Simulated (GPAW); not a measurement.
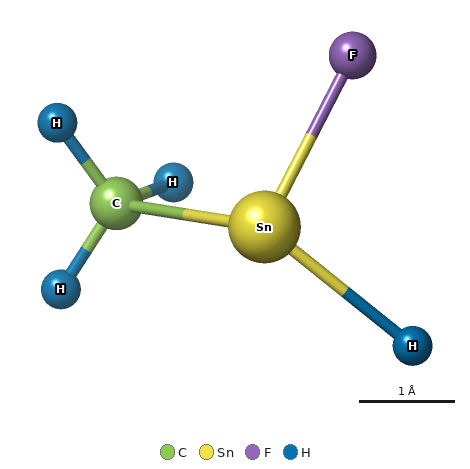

**Figure 1.** The structure (ball-and-stick view, seen at a tilt). Sticks mark near contacts. Bond lengths as drawn: C–H 1.08 to 1.09 Å, C–Sn 2.36 Å, F–Sn 2.06 Å and H–Sn 2.01 Å.

CH4FSn: calculation of the molecule and its ions (part 1 of 3)

The run: calculation of the molecule and its ions of CH4FSn, multiplicity 2, SMILES [CH3][SnH][F]. Method and program: revPBE/dzp, UKS, scalar-relativistic datasets (GPAW 26.7.0).

The geometry comes from this level: GFN2-xTB.

The program's output
```
__  _  _
 | _ |_)|_||  |
 |__||  | ||/\| - 26.7.0

units:  Angstrom and eV
cores:  1
OpenMP: False

Versions:
  Python: 3.12.14
  ASE:    3.29.0
  Numpy:  2.5.5
  Scipy:  1.18.1
  Libxc:  7.0.0

        _gpaw.cpython-312-x86_64-linux-gnu.so

Input parameters:
  mode=LCAO(),
  basis={'default': 'dzp'},
  charge=0.0,
  h=0.22,
  maxiter=100,
  occupations=Occupations(name='fermi-dirac', width=0.01, fixmagmom=True),
  symmetry=Symmetry(point_group=False, time_reversal=False),
  xc=XC(name='revPBE')
         .-------------------------------.
        /|                               |
       / |                               |
      /  |                               |
     /   |                               |
    /    |                               |
   /     |                               |
  /      |                               |
 *       |                               |
 |       |                               |
 |       |           Sn                  |
 |       |       H  HH    F              |
 |       |         C                     |
 |       |          H                    |
 |       |                               |
 |       .-------------------------------.
 |      /                               /
 |     /                               /
 |    /                               /
 |   /                               /
 |  /                               /
 | /                               /
 |/                               /
 *-------------------------------*

Atoms  # Å, Bohr magnetons
|   | symbol |        x |        y |        z |    initial magnetic moments |
|---|--------|----------|----------|----------|-----------------------------|
| 0 |      C | 5.576660 | 7.601350 | 5.391780 | ( 0.0000,  0.0000,  0.1429) |
| 1 |     Sn | 6.671770 | 6.504030 | 7.172700 | ( 0.0000,  0.0000,  0.1429) |
| 2 |      F | 8.554010 | 6.684500 | 6.365900 | ( 0.0000,  0.0000,  0.1429) |
| 3 |      H | 5.944570 | 8.623490 | 5.403020 | ( 0.0000,  0.0000,  0.1429) |
| 4 |      H | 4.500000 | 7.556010 | 5.512110 | ( 0.0000,  0.0000,  0.1429) |
| 5 |      H | 5.904650 | 7.078430 | 4.500000 | ( 0.0000,  0.0000,  0.1429) |
| 6 |      H | 6.537020 | 4.500000 | 7.319410 | ( 0.0000,  0.0000,  0.1429) |

Unit cell  # Å
| periodic |         x |         y |         z |   lengths |    angles |
|----------|-----------|-----------|-----------|-----------|-----------|
|       no | 13.054010 |  0.000000 |  0.000000 | 13.054010 | 90.000000 |
|       no |  0.000000 | 13.123490 |  0.000000 | 13.123490 | 90.000000 |
|       no |  0.000000 |  0.000000 | 11.819410 | 11.819410 | 90.000000 |

Number of symmetries: 1
Symmetry operations  # r_c * U_cc + t_c -> r_c
|   | kind |            matrix            |
|---|------|------------------------------|
| 0 |  E   |  1, 0, 0,  0, 1, 0,  0, 0, 1 |

BZ-sampling:
  Number of BZ points: 1
  Number of IBZ points: 1

  Monkhorst-Pack size: [1, 1, 1]
  Monkhorst-Pack shift: [0, 0, 0]

K-points  # in reciprocal-cell coordinates
|   |                                coordinates |     weight |
|---|--------------------------------------------|------------|
| 0 | (  0.00000000,   0.00000000,   0.00000000) | 1.00000000 |

basis functions: 69
Spin-components: 2 (collinear spins)
Bands:           21
Projectors:      28
Spin-degeneracy: 1
Datatype:        <class 'float'>

  Storage: CPU
  Wave functions: 23_184 bytes (23_184 per core)

Parallelization:
  kpt:    1
  domain: 1
  band:   1

Density:
  Valence electrons: 29.0
  Components: 2
  Grid points: [60 60 52]
  Charge: 0.0  # |e|

Potential:
  Grid points: [60 60 52]

species:
  C:
    name:    Carbon
    Z:       6.0
    valence: 4
    core:    2
    charge:  0.0  # [|e|]
    file:    C.revPBE.gz
    compensation charges:
      type: gauss
      rc: 0.20  # [Å]
      lmax: 2
    cutoffs:
      filter: 1.14  # [Å]
      core: 1.14  # [Å]
    projectors
    | kind |    occ | energy [eV] | rcut [Å] |
    |------|--------|-------------|----------|
    |   2s |  2.000 |     -13.783 |    0.635 |
    |   2p |  2.000 |      -5.237 |    0.635 |
    |    s |        |      13.429 |    0.635 |
    |    p |        |      21.974 |    0.635 |
    |    d |        |       0.000 |    0.635 |

    LCAO basis set for C:
      Name: dzp
      File: C.dzp.basis.gz
      Number of radial functions: 5
      Number of spherical harmonics: 13
        l=0, rc=5.5469 Bohr: 2s-sz confined orbital
        l=1, rc=6.6719 Bohr: 2p-sz confined orbital
        l=0, rc=3.0312 Bohr: 2s-dz split-valence wave
        l=1, rc=3.7500 Bohr: 2p-dz split-valence wave
        l=2, rc=6.6719 Bohr: d-type Gaussian polarization
      Number of RI-basis functions 0

  Sn:
    name:    Tin
    Z:       50.0
    valence: 14
    core:    36
    charge:  0.0  # [|e|]
    file:    Sn.revPBE.gz
    compensation charges:
      type: gauss
      rc: 0.38  # [Å]
      lmax: 2
    cutoffs:
      filter: 2.23  # [Å]
      core: 2.35  # [Å]
    projectors
    | kind |    occ | energy [eV] | rcut [Å] |
    |------|--------|-------------|----------|
    |   5s |  2.000 |     -10.469 |    1.201 |
    |   5p |  2.000 |      -3.642 |    1.270 |
    |   4d | 10.000 |     -25.826 |    1.185 |
    |    s |        |      16.742 |    1.201 |
    |    p |        |      23.569 |    1.270 |
    |    d |        |       1.385 |    1.185 |

    LCAO basis set for Sn:
      Name: dzp
      File: Sn.dzp.basis.gz
      Number of radial functions: 7
      Number of spherical harmonics: 23
        l=0, rc=7.1250 Bohr: 5s-sz confined orbital
        l=1, rc=9.5469 Bohr: 5p-sz confined orbital
        l=2, rc=4.0625 Bohr: 4d-sz confined orbital
        l=0, rc=4.1250 Bohr: 5s-dz split-valence wave
        l=1, rc=5.6719 Bohr: 5p-dz split-valence wave
        l=2, rc=2.5938 Bohr: 4d-dz split-valence wave
        l=2, rc=9.5469 Bohr: d-type Gaussian polarization
      Number of RI-basis functions 0

  F:
    name:    Fluorine
    Z:       9.0
    valence: 7
    core:    2
    charge:  0.0  # [|e|]
    file:    F.revPBE.gz
    compensation charges:
      type: gauss
      rc: 0.20  # [Å]
      lmax: 2
    cutoffs:
      filter: 1.14  # [Å]
      core: 0.74  # [Å]
    projectors
    | kind |    occ | energy [eV] | rcut [Å] |
    |------|--------|-------------|----------|
    |   2s |  2.000 |     -29.933 |    0.635 |
    |   2p |  5.000 |     -11.043 |    0.635 |
    |    s |        |      -2.721 |    0.635 |
    |    p |        |      16.168 |    0.635 |
    |    d |        |       0.000 |    0.635 |

    LCAO basis set for F:
      Name: dzp
      File: F.dzp.basis.gz
      Number of radial functions: 5
      Number of spherical harmonics: 13
        l=0, rc=3.8594 Bohr: 2s-sz confined orbital
        l=1, rc=4.8750 Bohr: 2p-sz confined orbital
        l=0, rc=2.0156 Bohr: 2s-dz split-valence wave
        l=1, rc=2.6094 Bohr: 2p-dz split-valence wave
        l=2, rc=4.8750 Bohr: d-type Gaussian polarization
      Number of RI-basis functions 0

  H:
    name:    Hydrogen
    Z:       1.0
    valence: 1
    core:    0
    charge:  0.0  # [|e|]
    file:    H.revPBE.gz
    compensation charges:
      type: gauss
      rc: 0.15  # [Å]
      lmax: 2
    cutoffs:
      filter: 0.85  # [Å]
      core: 0.53  # [Å]
    projectors
    | kind |    occ | energy [eV] | rcut [Å] |
    |------|--------|-------------|----------|
    |   1s |  1.000 |      -6.547 |    0.476 |
    |    s |        |      20.664 |    0.476 |
    |    p |        |       0.000 |    0.476 |

    LCAO basis set for H:
      Name: dzp
      File: H.dzp.basis.gz
      Number of radial functions: 3
      Number of spherical harmonics: 5
        l=0, rc=6.4219 Bohr: 1s-sz confined orbital
        l=0, rc=3.6094 Bohr: 1s-dz split-valence wave
        l=1, rc=6.4219 Bohr: p-type Gaussian polarization
      Number of RI-basis functions 0

Reference energy: -171812.444815  # eV

eigensolver:
  <gpaw.new.lcao.eigensolver.LCAOEigensolver object at 0x74520c5ad460>
density mixing:
  MSR1-Mixer
  Pratt-step length: 0.05
  Maximum mixing coefficient: 0.75
  Old densities: 10
  SVD Regularization: 0.005
  Good broyden scale: 1.0
  Trust region scale: 1.0
  Backstep threshold: 4.0
  History deletion threshold: 6.0
  Fourier metric: weight=20.0, sigma=0.015

occupation numbers:
  Fixed magnetic moment: 1.000
  Fermi-Dirac:
    width: 0.0100  # eV

FastPoissonSolver using
    Stencil: 6*3+1=19 point O(h^6) finite-difference Laplacian
    FFT axes: []
    FST axes: [np.int64(2), np.int64(0), np.int64(1)]

xc functional:
  name: revPBE with 2 nearest neighbor stencil
interpolation: tri-quintic # 5. degree polynomial

         .-------------------------------.
        /|                               |
       / |                               |
      /  |                               |
     /   |                               |
    /    |                               |
   /     |                               |
  /      |                               |
 *       |                               |
 |       |                               |
 |       |           Sn                  |
 |       |       H  HH    F              |
 |       |         C                     |
 |       |          H                    |
 |       |                               |
 |       .-------------------------------.
 |      /                               /
 |     /                               /
 |    /                               /
 |   /                               /
 |  /                               /
 | /                               /
 |/                               /
 *-------------------------------*

Atoms  # Å, Bohr magnetons
|   | symbol |        x |        y |        z |    initial magnetic moments |
|---|--------|----------|----------|----------|-----------------------------|
| 0 |      C | 5.576660 | 7.601350 | 5.391780 | ( 0.0000,  0.0000,  0.1429) |
| 1 |     Sn | 6.671770 | 6.504030 | 7.172700 | ( 0.0000,  0.0000,  0.1429) |
| 2 |      F | 8.554010 | 6.684500 | 6.365900 | ( 0.0000,  0.0000,  0.1429) |
| 3 |      H | 5.944570 | 8.623490 | 5.403020 | ( 0.0000,  0.0000,  0.1429) |
| 4 |      H | 4.500000 | 7.556010 | 5.512110 | ( 0.0000,  0.0000,  0.1429) |
| 5 |      H | 5.904650 | 7.078430 | 4.500000 | ( 0.0000,  0.0000,  0.1429) |
| 6 |      H | 6.537020 | 4.500000 | 7.319410 | ( 0.0000,  0.0000,  0.1429) |

Unit cell  # Å
| periodic |         x |         y |         z |   lengths |    angles |
|----------|-----------|-----------|-----------|-----------|-----------|
|       no | 13.054010 |  0.000000 |  0.000000 | 13.054010 | 90.000000 |
|       no |  0.000000 | 13.123490 |  0.000000 | 13.123490 | 90.000000 |
|       no |  0.000000 |  0.000000 | 11.819410 | 11.819410 | 90.000000 |

Number of symmetries: 1
Symmetry operations  # r_c * U_cc + t_c -> r_c
|   | kind |            matrix            |
|---|------|------------------------------|
| 0 |  E   |  1, 0, 0,  0, 1, 0,  0, 0, 1 |

BZ-sampling:
  Number of BZ points: 1
  Number of IBZ points: 1

  Monkhorst-Pack size: [1, 1, 1]
  Monkhorst-Pack shift: [0, 0, 0]

K-points  # in reciprocal-cell coordinates
|   |                                coordinates |     weight |
|---|--------------------------------------------|------------|
| 0 | (  0.00000000,   0.00000000,   0.00000000) | 1.00000000 |

basis functions: 69
Spin-components: 2 (collinear spins)
Bands:           21
Projectors:      28
Spin-degeneracy: 1
Datatype:        <class 'float'>

  Storage: CPU
  Wave functions: 23_184 bytes (23_184 per core)

Parallelization:
  kpt:    1
  domain: 1
  band:   1

Density:
  Valence electrons: 29.0
  Components: 2
  Grid points: [60 60 52]
  Charge: 0.0  # |e|

Potential:
  Grid points: [60 60 52]

species:
  C:
    name:    Carbon
    Z:       6.0
    valence: 4
    core:    2
    charge:  0.0  # [|e|]
    file:    C.revPBE.gz
    compensation charges:
      type: gauss
      rc: 0.20  # [Å]
      lmax: 2
    cutoffs:
      filter: 1.14  # [Å]
      core: 1.14  # [Å]
    projectors
    | kind |    occ | energy [eV] | rcut [Å] |
    |------|--------|-------------|----------|
    |   2s |  2.000 |     -13.783 |    0.635 |
    |   2p |  2.000 |      -5.237 |    0.635 |
    |    s |        |      13.429 |    0.635 |
    |    p |        |      21.974 |    0.635 |
    |    d |        |       0.000 |    0.635 |

    LCAO basis set for C:
      Name: dzp
      File: C.dzp.basis.gz
      Number of radial functions: 5
      Number of spherical harmonics: 13
        l=0, rc=5.5469 Bohr: 2s-sz confined orbital
        l=1, rc=6.6719 Bohr: 2p-sz confined orbital
        l=0, rc=3.0312 Bohr: 2s-dz split-valence wave
        l=1, rc=3.7500 Bohr: 2p-dz split-valence wave
        l=2, rc=6.6719 Bohr: d-type Gaussian polarization
      Number of RI-basis functions 0

  Sn:
    name:    Tin
    Z:       50.0
    valence: 14
    core:    36
    charge:  0.0  # [|e|]
    file:    Sn.revPBE.gz
    compensation charges:
      type: gauss
      rc: 0.38  # [Å]
      lmax: 2
    cutoffs:
      filter: 2.23  # [Å]
      core: 2.35  # [Å]
    projectors
    | kind |    occ | energy [eV] | rcut [Å] |
    |------|--------|-------------|----------|
    |   5s |  2.000 |     -10.469 |    1.201 |
    |   5p |  2.000 |      -3.642 |    1.270 |
    |   4d | 10.000 |     -25.826 |    1.185 |
    |    s |        |      16.742 |    1.201 |
    |    p |        |      23.569 |    1.270 |
    |    d |        |       1.385 |    1.185 |

    LCAO basis set for Sn:
      Name: dzp
      File: Sn.dzp.basis.gz
      Number of radial functions: 7
      Number of spherical harmonics: 23
        l=0, rc=7.1250 Bohr: 5s-sz confined orbital
        l=1, rc=9.5469 Bohr: 5p-sz confined orbital
        l=2, rc=4.0625 Bohr: 4d-sz confined orbital
        l=0, rc=4.1250 Bohr: 5s-dz split-valence wave
        l=1, rc=5.6719 Bohr: 5p-dz split-valence wave
        l=2, rc=2.5938 Bohr: 4d-dz split-valence wave
        l=2, rc=9.5469 Bohr: d-type Gaussian polarization
      Number of RI-basis functions 0

  F:
    name:    Fluorine
    Z:       9.0
    valence: 7
    core:    2
    charge:  0.0  # [|e|]
    file:    F.revPBE.gz
    compensation charges:
      type: gauss
      rc: 0.20  # [Å]
      lmax: 2
    cutoffs:
      filter: 1.14  # [Å]
      core: 0.74  # [Å]
    projectors
    | kind |    occ | energy [eV] | rcut [Å] |
    |------|--------|-------------|----------|
    |   2s |  2.000 |     -29.933 |    0.635 |
    |   2p |  5.000 |     -11.043 |    0.635 |
    |    s |        |      -2.721 |    0.635 |
    |    p |        |      16.168 |    0.635 |
    |    d |        |       0.000 |    0.635 |

    LCAO basis set for F:
      Name: dzp
      File: F.dzp.basis.gz
      Number of radial functions: 5
      Number of spherical harmonics: 13
        l=0, rc=3.8594 Bohr: 2s-sz confined orbital
        l=1, rc=4.8750 Bohr: 2p-sz confined orbital
        l=0, rc=2.0156 Bohr: 2s-dz split-valence wave
        l=1, rc=2.6094 Bohr: 2p-dz split-valence wave
        l=2, rc=4.8750 Bohr: d-type Gaussian polarization
      Number of RI-basis functions 0

  H:
    name:    Hydrogen
    Z:       1.0
    valence: 1
    core:    0
    charge:  0.0  # [|e|]
    file:    H.revPBE.gz
    compensation charges:
      type: gauss
      rc: 0.15  # [Å]
      lmax: 2
    cutoffs:
      filter: 0.85  # [Å]
      core: 0.53  # [Å]
    projectors
    | kind |    occ | energy [eV] | rcut [Å] |
    |------|--------|-------------|----------|
    |   1s |  1.000 |      -6.547 |    0.476 |
    |    s |        |      20.664 |    0.476 |
    |    p |        |       0.000 |    0.476 |

    LCAO basis set for H:
      Name: dzp
      File: H.dzp.basis.gz
      Number of radial functions: 3
      Number of spherical harmonics: 5
        l=0, rc=6.4219 Bohr: 1s-sz confined orbital
        l=0, rc=3.6094 Bohr: 1s-dz split-valence wave
        l=1, rc=6.4219 Bohr: p-type Gaussian polarization
      Number of RI-basis functions 0

Reference energy: -171812.444815  # eV

eigensolver:
  <gpaw.new.lcao.eigensolver.LCAOEigensolver object at 0x745201aedf10>
density mixing:
  MSR1-Mixer
  Pratt-step length: 0.05
  Maximum mixing coefficient: 0.75
  Old densities: 10
  SVD Regularization: 0.005
  Good broyden scale: 1.0
  Trust region scale: 1.0
  Backstep threshold: 4.0
  History deletion threshold: 6.0
  Fourier metric: weight=20.0, sigma=0.015

occupation numbers:
  Fixed magnetic moment: 1.000
  Fermi-Dirac:
    width: 0.0100  # eV

FastPoissonSolver using
    Stencil: 6*3+1=19 point O(h^6) finite-difference Laplacian
    FFT axes: []
    FST axes: [np.int64(2), np.int64(0), np.int64(1)]

xc functional:
  name: revPBE with 2 nearest neighbor stencil
interpolation: tri-quintic # 5. degree polynomial

Initialization done in: 5.317 s

convergence criteria:
- Maximum [total energy] change in last 3 cyles: 0.0005 eV / valence electron
- Maximum integral of absolute [dens]ity change: 0.0001 electrons / valence electron
- Maximum integral of absolute [eigenst]ate change: 4e-08 eV^2 / valence electron
maximum number of iterations: 100

SCF iterations
|iter     |     time |      energy | eigst |  dens |  magmom |
|---------|----------|-------------|-------|-------|---------|
|iter:   1| 00:00:06 |  -29.457894 |      c|       |  +1.0023|
|iter:   2| 00:00:07 |  -28.799952 |      c| -0.76 |  +1.0021|
|iter:   3| 00:00:08 |  -26.959398 |      c| -0.80 |  +1.0009|
|iter:   4| 00:00:09 |  -26.952626 |      c| -1.27 |  +1.0005|
|iter:   5| 00:00:10 |  -26.941513 |      c| -1.57 |  +1.0002|
|iter:   6| 00:00:11 |  -26.939123c|      c| -1.98 |  +1.0001|
|iter:   7| 00:00:12 |  -26.939480c|      c| -2.46 |  +1.0000|
|iter:   8| 00:00:13 |  -26.939730c|      c| -2.71 |  +1.0000|
|iter:   9| 00:00:14 |  -26.939757c|      c| -3.28 |  +1.0000|
|iter:  10| 00:00:15 |  -26.939760c|      c| -3.78 |  +1.0000|
|iter:  11| 00:00:16 |  -26.939761c|      c| -4.22c|  +1.0000|

Converged in 11 steps
SCF loop duration: 10.639 s (0.967 s/step)
Energy contributions relative to reference atoms: (reference = -171812.444815)

Energy contributions:
  Kinetic:          27.343572
  Coulomb:         -29.686984
  Zero:              0.812870
  External:          0.000000
  Xc:              -25.409218
  Entropy:          -0.000000
  Spinorbit:         0.000000
  ----------------------------
  Free energy:     -26.939761
  Extrapolated:    -26.939761

dipole moment: (-0.623117, 0.155583, 0.178285)  # |e|*Ang

Total magnetic moment: (0.000000, 0.000000, 1.000009)
```

Timing: the GPAW run behind this (7 atoms in its input) took 25 s on one thread of Intel Xeon Platinum 8488C (Sapphire Rapids). The host was shared with other jobs.
